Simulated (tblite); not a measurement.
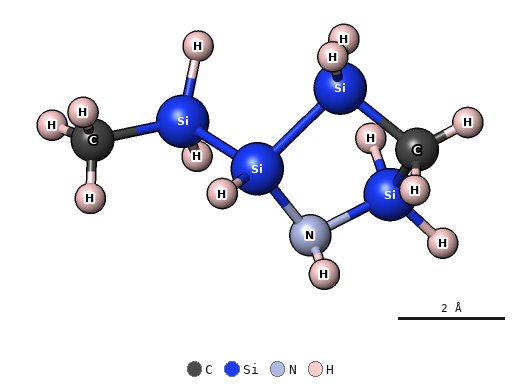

*The structure as given in the input (ball-and-stick view, seen at a tilt).*

Bond lengths as drawn: C–H 1.09 to 1.13 Å, C–Si 1.86 to 1.88 Å, H–N 1.04 Å, H–Si 1.44 to 1.48 Å, N–Si 1.78 Å and Si–Si 2.23 to 2.25 Å.

# Run report: C₂H₁₃NSi₄, geometry relaxation

C₂H₁₃NSi₄, computed with GFN2-xTB geometry optimisation, gas phase (tblite 0.8.0).

It belongs to a series of runs on one base structure; here: ring closed by a new Si-C bond.

**Log**
```
step      E/eV     max force
  0    -563.61689    1.254
  1    -563.76296    0.715
  2    -563.87340    0.829
  3    -563.94347    0.807
  4    -564.06974    0.664
  5    -564.13132    0.580
  6    -564.19900    0.821
  7    -564.26205    0.637
  8    -564.31279    0.526
  9    -564.35462    0.419
 10    -564.38673    0.376
 11    -564.40827    0.329
 12    -564.42460    0.331
 13    -564.43889    0.299
 14    -564.45360    0.340
 15    -564.47171    0.344
 16    -564.49503    0.485
 17    -564.51922    0.523
 18    -564.53738    0.354
 19    -564.55247    0.321
 20    -564.56831    0.298
 21    -564.58355    0.554
 22    -564.59859    0.545
 23    -564.61629    0.329
 24    -564.63946    0.289
 25    -564.65371    0.351
 26    -564.68340    0.452
 27    -564.69920    0.369
 28    -564.70943    0.540
 29    -564.72064    0.236
 30    -564.73171    0.280
 31    -564.74953    0.254
 32    -564.75575    0.158
 33    -564.76132    0.179
 34    -564.76453    0.219
 35    -564.76793    0.160
 36    -564.77282    0.169
 37    -564.77712    0.161
 38    -564.78003    0.124
 39    -564.78265    0.106
 40    -564.78484    0.110
 41    -564.78678    0.132
 42    -564.78855    0.123
 43    -564.79026    0.082
 44    -564.79177    0.085
 45    -564.79301    0.087
 46    -564.79410    0.079
 47    -564.79522    0.096
 48    -564.79629    0.086
 49    -564.79708    0.056
 50    -564.79757    0.050
 51    -564.79795    0.048
 52    -564.79836    0.047
 53    -564.79877    0.046
 54    -564.79913    0.037
 55    -564.79943    0.049
 56    -564.79971    0.052
 57    -564.79999    0.040
 58    -564.80030    0.042
 59    -564.80066    0.055
 60    -564.80105    0.063
 61    -564.80141    0.050
 62    -564.80167    0.031
 63    -564.80187    0.034
 64    -564.80215    0.054
 65    -564.80263    0.080
 66    -564.80336    0.092
 67    -564.80421    0.079
 68    -564.80485    0.066
 69    -564.80528    0.054
 70    -564.80568    0.048
 71    -564.80611    0.057
 72    -564.80652    0.047
 73    -564.80686    0.040
 74    -564.80715    0.044
 75    -564.80752    0.051
 76    -564.80800    0.054
 77    -564.80847    0.047
 78    -564.80869    0.046
 79    -564.80890    0.026
 80    -564.80901    0.021
 81    -564.80919    0.025
 82    -564.80935    0.030
 83    -564.80955    0.028
 84    -564.80966    0.018
 85    -564.80973    0.015
 86    -564.80978    0.017
 87    -564.80983    0.021
 88    -564.80988    0.022
 89    -564.80994    0.019
 90    -564.80999    0.018
 91    -564.81005    0.018
 92    -564.81009    0.017
 93    -564.81012    0.015
 94    -564.81014    0.012
 95    -564.81018    0.016
 96    -564.81025    0.023
 97    -564.81036    0.032
 98    -564.81053    0.036
 99    -564.81071    0.028
100    -564.81086    0.024
101    -564.81097    0.023
102    -564.81106    0.027
103    -564.81116    0.028
104    -564.81130    0.039
105    -564.81146    0.026
106    -564.81168    0.025
107    -564.81177    0.043
108    -564.81188    0.035
109    -564.81196    0.032
110    -564.81203    0.020
111    -564.81210    0.017
112    -564.81215    0.021
113    -564.81221    0.020
114    -564.81228    0.018
115    -564.81235    0.019
116    -564.81242    0.017
117    -564.81248    0.019
118    -564.81252    0.016
119    -564.81258    0.014
120    -564.81264    0.018
121    -564.81269    0.016
122    -564.81276    0.023
123    -564.81286    0.028
124    -564.81301    0.032
125    -564.81317    0.029
126    -564.81328    0.019
127    -564.81334    0.015
128    -564.81338    0.016
129    -564.81345    0.020
130    -564.81356    0.040
131    -564.81371    0.041
132    -564.81386    0.028
133    -564.81393    0.025
134    -564.81402    0.021
135    -564.81412    0.031
136    -564.81425    0.033
137    -564.81437    0.028
138    -564.81448    0.029
139    -564.81461    0.034
140    -564.81478    0.033
141    -564.81502    0.031
142    -564.81528    0.032
143    -564.81542    0.024
144    -564.81556    0.033
145    -564.81570    0.033
146    -564.81592    0.034
147    -564.81618    0.033
148    -564.81642    0.049
149    -564.81665    0.043
150    -564.81688    0.051
151    -564.81712    0.041
152    -564.81738    0.042
153    -564.81751    0.035
154    -564.81781    0.041
155    -564.81801    0.044
156    -564.81837    0.038
157    -564.81855    0.040
158    -564.81877    0.029
159    -564.81891    0.025
160    -564.81906    0.024
161    -564.81920    0.025
162    -564.81933    0.023
163    -564.81942    0.018
164    -564.81949    0.019
165    -564.81958    0.022
166    -564.81973    0.035
167    -564.81994    0.049
168    -564.82019    0.049
169    -564.82034    0.060
170    -564.82061    0.032
171    -564.82076    0.029
172    -564.82109    0.056
173    -564.82127    0.045
174    -564.82156    0.038
175    -564.82192    0.044
176    -564.82197    0.065
177    -564.82251    0.053
178    -564.82286    0.054
179    -564.82185    0.154
180    -564.82373    0.045
181    -564.82414    0.034
182    -564.81906    0.266
183    -564.82462    0.027
184    -564.82496    0.024
185    -564.82125    0.270
186    -564.82566    0.025
187    -564.82608    0.028
188    -564.82471    0.202
189    -564.82687    0.031
190    -564.82723    0.039
191    -564.82754    0.116
192    -564.82813    0.052
193    -564.82846    0.039
194    -564.82962    0.062
195    -564.83002    0.062
196    -564.83063    0.043
197    -564.83117    0.089
198    -564.83217    0.041
199    -564.83281    0.046
200    -564.83331    0.071
201    -564.83366    0.038
202    -564.83407    0.034
203    -564.83462    0.042
204    -564.83489    0.060
205    -564.83523    0.033
206    -564.83543    0.028
207    -564.83562    0.035
208    -564.83578    0.027
209    -564.83596    0.026
210    -564.83606    0.022
211    -564.83623    0.018
212    -564.83635    0.023
213    -564.83643    0.023
214    -564.83650    0.019
215    -564.83655    0.017
216    -564.83659    0.016
217    -564.83662    0.010
218    -564.83663    0.010
```

**Trajectory as extended XYZ (Å, eV, eV/Å), 5 of the 219 frames kept, from step=0 to step=218**
```
20
Properties=species:S:1:pos:R:3:forces:R:3 step=0 energy=-563.61689
C    -3.5128    0.2045   -0.2738   -1.0920   0.3460   0.4580
Si   -1.9350   -0.6994   -0.6440    0.3400  -1.1130   0.2520
Si   -0.2632    0.5969    0.0682    0.0780   0.5330   0.8140
N     0.6862   -0.1925    1.3523    0.9050   0.5210  -0.0800
Si    2.0638   -1.0067    0.5659   -0.3880  -0.1650   0.4660
C     2.7666    0.4177   -0.4450    0.3670  -0.2730  -0.0860
Si    1.2821    0.6794   -1.5612    0.1560   0.6800  -0.4170
H    -3.4654    0.4900    0.8140   -0.4240  -0.2160  -1.1050
H    -3.5717    1.1429   -0.8773   -0.2420  -0.8550   0.5530
H    -4.4013   -0.4596   -0.4581    0.6850   1.0220   0.2400
H    -1.8255   -1.9659    0.1185   -0.3240   0.0000  -0.3350
H    -1.7309   -0.9287   -2.0747   -0.2160  -0.1880  -0.1430
H    -0.7095    1.9429    0.4571    0.0850   0.0720   0.3600
H     1.0921    0.4886    2.0193   -0.6620  -0.6740  -0.3610
H     1.5011   -1.9567   -0.4015    0.0350  -0.2460   0.3280
H     3.0213   -1.5871    1.4902   -0.0550  -0.0460   0.2370
H     3.6783    0.1536   -0.9894   -0.0580   0.4310   0.4070
H     2.8770    1.2537    0.2574    0.4690  -0.0950  -0.5710
H     1.1324   -0.5015   -2.3899    0.1100  -0.0570  -0.4910
H     1.3093    1.9385   -2.2604    0.2310   0.3240  -0.5260
20
Properties=species:S:1:pos:R:3:forces:R:3 step=54 energy=-564.79913
C    -3.7418    0.1884   -0.2467   -0.0130   0.0100  -0.0050
Si   -2.0790   -0.6910   -0.5238    0.0190   0.0160   0.0010
Si   -0.2529    0.6701   -0.0672    0.0130  -0.0100   0.0150
N     0.7566   -0.1833    1.0872   -0.0130   0.0000   0.0080
Si    2.3058   -0.8661    0.7343   -0.0290  -0.0050   0.0100
C     2.9239    0.2223   -0.6918   -0.0060  -0.0130  -0.0060
Si    1.4389    0.9776   -1.6250   -0.0100  -0.0240   0.0020
H    -3.8834    0.4660    0.7939    0.0130   0.0050   0.0030
H    -3.8109    1.0962   -0.8386    0.0080   0.0120  -0.0110
H    -4.5728   -0.4498   -0.5311   -0.0190   0.0070   0.0040
H    -2.1208   -1.9083    0.3068   -0.0160  -0.0280  -0.0190
H    -2.0842   -1.1593   -1.9219    0.0020  -0.0120   0.0100
H    -0.6485    1.9175    0.6391   -0.0030  -0.0340  -0.0030
H     0.3356   -0.4649    1.9576    0.0120   0.0140  -0.0240
H     2.1798   -2.2703    0.3082    0.0170   0.0100   0.0100
H     3.1321   -0.7750    1.9406    0.0200  -0.0020   0.0240
H     3.5655   -0.3540   -1.3541    0.0120   0.0080  -0.0160
H     3.5451    1.0179   -0.2845    0.0010   0.0140  -0.0100
H     1.2443    0.2241   -2.8773   -0.0170   0.0130   0.0110
H     1.7614    2.3526   -2.0379    0.0080   0.0170  -0.0060
20
Properties=species:S:1:pos:R:3:forces:R:3 step=109 energy=-564.81196
C    -3.7101    0.3037   -0.3323   -0.0040  -0.0030  -0.0030
Si   -2.1436   -0.7577   -0.5226   -0.0130  -0.0010   0.0120
Si   -0.2781    0.5142    0.0050   -0.0110   0.0120   0.0060
N     0.7639   -0.4185    1.0591    0.0150  -0.0050  -0.0280
Si    2.4379   -0.7759    0.8111    0.0050   0.0060  -0.0080
C     2.8916    0.1944   -0.7598    0.0030   0.0030   0.0030
Si    1.3519    0.9860   -1.5704    0.0090  -0.0090   0.0150
H    -3.8227    0.6652    0.6862    0.0000   0.0010  -0.0080
H    -3.6728    1.1723   -0.9840    0.0010  -0.0080   0.0020
H    -4.6070   -0.2549   -0.5820   -0.0010   0.0070  -0.0070
H    -2.3582   -1.9674    0.2932    0.0020   0.0030   0.0030
H    -2.1174   -1.2385   -1.9155   -0.0090  -0.0050  -0.0020
H    -0.6728    1.7061    0.8035    0.0010  -0.0050   0.0000
H     0.3508   -0.8243    1.8820   -0.0050   0.0050   0.0130
H     2.6100   -2.2242    0.6255   -0.0020  -0.0020  -0.0010
H     3.2096   -0.3312    1.9796    0.0090  -0.0020   0.0010
H     3.4019   -0.4642   -1.4601   -0.0050   0.0110   0.0000
H     3.6124    0.9691   -0.5039    0.0030  -0.0040   0.0020
H     1.1165    0.3549   -2.8808    0.0020   0.0020  -0.0050
H     1.6311    2.4017   -1.8657    0.0010  -0.0070   0.0040
20
Properties=species:S:1:pos:R:3:forces:R:3 step=164 energy=-564.81949
C    -3.6426    0.4042   -0.5349   -0.0040  -0.0110  -0.0070
Si   -2.2079   -0.8277   -0.3387    0.0110   0.0140   0.0010
Si   -0.2923    0.3930    0.1198    0.0040   0.0070  -0.0020
N     0.8128   -0.6403    1.0009   -0.0060   0.0030   0.0010
Si    2.5241   -0.7543    0.7754    0.0010   0.0040   0.0080
C     2.8495    0.2341   -0.8154    0.0030  -0.0050   0.0000
Si    1.2491    1.0332   -1.4894   -0.0060   0.0010  -0.0020
H    -3.8688    0.9022    0.4040    0.0100  -0.0040  -0.0160
H    -3.3977    1.1741   -1.2618   -0.0040  -0.0080   0.0010
H    -4.5504   -0.0858   -0.8718   -0.0110  -0.0040   0.0040
H    -2.6186   -1.8052    0.6874   -0.0080   0.0050  -0.0070
H    -2.1316   -1.6090   -1.5866   -0.0020   0.0110   0.0120
H    -0.6289    1.5231    1.0321    0.0120  -0.0110  -0.0030
H     0.4407   -1.1622    1.7766    0.0040  -0.0010   0.0120
H     2.8795   -2.1722    0.6377    0.0000  -0.0070   0.0020
H     3.2357   -0.1709    1.9228    0.0050  -0.0060  -0.0030
H     3.2915   -0.4204   -1.5639   -0.0070   0.0020  -0.0070
H     3.5973    0.9991   -0.6150    0.0030   0.0020  -0.0020
H     0.9795    0.5179   -2.8438   -0.0020  -0.0010   0.0040
H     1.4741    2.4775   -1.6676   -0.0030   0.0090   0.0050
20
Properties=species:S:1:pos:R:3:forces:R:3 step=218 energy=-564.83663
C    -3.4341    0.2992   -0.9479    0.0020   0.0000   0.0020
Si   -2.2049   -0.7797    0.0208   -0.0010   0.0020  -0.0010
Si   -0.2874    0.4653    0.4096    0.0000   0.0010  -0.0020
N     0.9161   -0.5588    1.1665    0.0040  -0.0010  -0.0020
Si    2.4795   -0.9407    0.5322    0.0030  -0.0070   0.0020
C     2.7443    0.3732   -0.8146    0.0030  -0.0020  -0.0010
Si    1.0827    1.1618   -1.3274   -0.0090   0.0030   0.0030
H    -3.6930    1.1956   -0.3915   -0.0020  -0.0030  -0.0040
H    -3.0167    0.6155   -1.8999    0.0000  -0.0010   0.0050
H    -4.3564   -0.2340   -1.1556    0.0010   0.0030   0.0010
H    -2.9120   -1.2514    1.2273    0.0000   0.0010  -0.0020
H    -1.9856   -2.0026   -0.7723    0.0000   0.0000   0.0020
H    -0.5562    1.5335    1.4081   -0.0020   0.0010   0.0010
H     0.6518   -1.0425    2.0082    0.0010  -0.0020   0.0010
H     2.4848   -2.2981   -0.0359   -0.0010   0.0060   0.0000
H     3.4681   -0.8503    1.6136   -0.0020   0.0010   0.0010
H     3.2575   -0.0628   -1.6690    0.0050  -0.0010   0.0000
H     3.4079    1.1458   -0.4293   -0.0030  -0.0010  -0.0010
H     0.6823    0.6328   -2.6440    0.0010  -0.0010  -0.0030
H     1.2661    2.6087   -1.5312    0.0010   0.0020  -0.0010
```

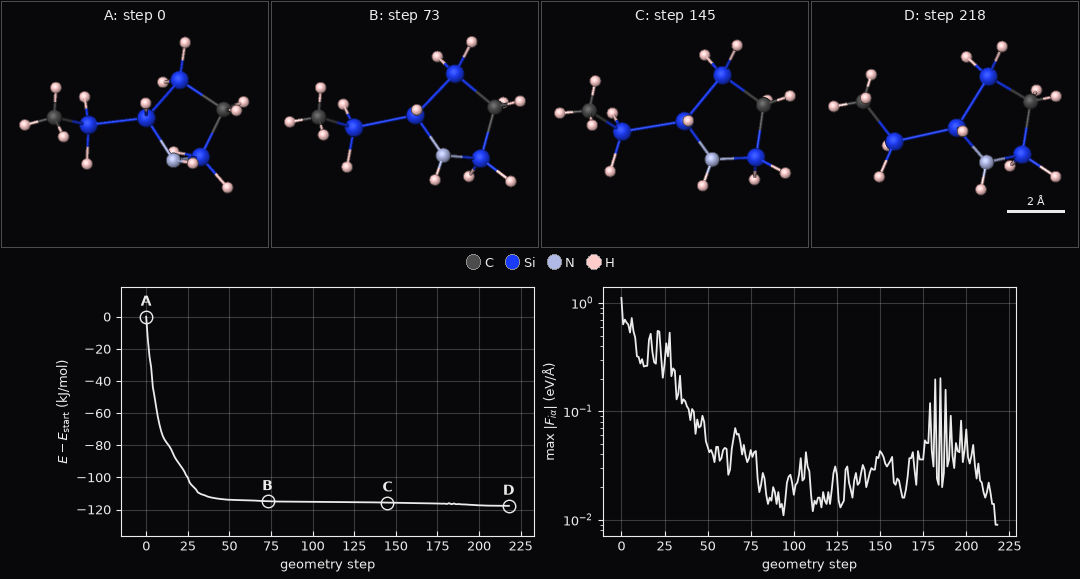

*Frames of the relaxation (ball-and-stick view, seen at a tilt) above the curves, on which the letters mark them (steps are counted from 0).*

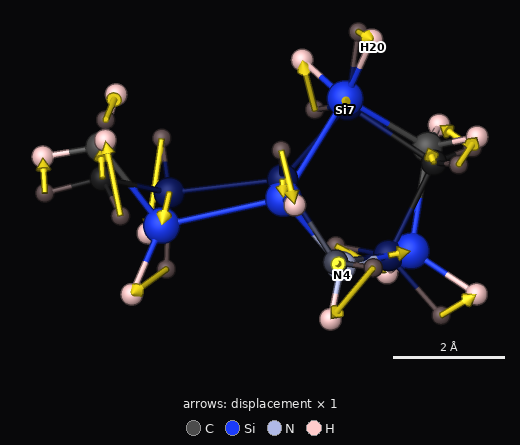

*Start (faint) and end (solid) with the displacements as yellow arrows, at true length (ball-and-stick view, seen at a tilt). The two geometries are laid on each other by the best rigid fit.*

After 218 geometry steps the energy has fallen by 117.7 kJ/mol. Largest force component: 1.1 eV/Å at the start, 0.009 eV/Å at the end. The largest moves after the best rigid fit, 1.73 Å, are those of H11 and H12. Largest moves by element: H 1.73 Å, Si 0.74 Å, C 0.66 Å, N 0.47 Å. Among the contacts that change: Si2–Si3 2.232 → 2.319 Å, Si3–Si7 2.247 → 2.319 Å, N4–Si5 1.783 → 1.730 Å, C1–Si2 1.856 → 1.901 Å. Among the angles that change: Si3–N4–Si5 107.2° → 126.3°, Si2–Si3–Si7 107.8° → 121.6°, Si5–C6–Si7 97.4° → 110.8°. (Atoms are counted from 1 in the order of the input.)

This output came from the following input.

**Input**
```
{"job": {"kind": "relax", "xc": "GFN2-xTB", "basis": "xTB"}, "charge": 0, "multiplicity": 1}
C     -3.512800     0.204500    -0.273800
Si    -1.935000    -0.699400    -0.644000
Si    -0.263200     0.596900     0.068200
N      0.686200    -0.192500     1.352300
Si     2.063800    -1.006700     0.565900
C      2.766600     0.417700    -0.445000
Si     1.282100     0.679400    -1.561200
H     -3.465400     0.490000     0.814000
H     -3.571700     1.142900    -0.877300
H     -4.401300    -0.459600    -0.458100
H     -1.825500    -1.965900     0.118500
H     -1.730900    -0.928700    -2.074700
H     -0.709500     1.942900     0.457100
H      1.092100     0.488600     2.019300
H      1.501100    -1.956700    -0.401500
H      3.021300    -1.587100     1.490200
H      3.678300     0.153600    -0.989400
H      2.877000     1.253700     0.257400
H      1.132400    -0.501500    -2.389900
H      1.309300     1.938500    -2.260400
```

The first line tells a small driver script what to run in tblite; the rest is the geometry in Å.

Launched with:
```bash
OMP_NUM_THREADS=1 python <driver script> task.json out
```

**Results in brief**

| quantity | value |
| --- | --- |
| outcome | converged |
| total energy | −564.8366 eV |
| hardware | 1 CPU thread, shared host |
| wall time | 9 s |
| peak memory | 0.18 GiB |

Hardware: one thread of Intel Xeon at 2.5 GHz. The machine was shared with other jobs.
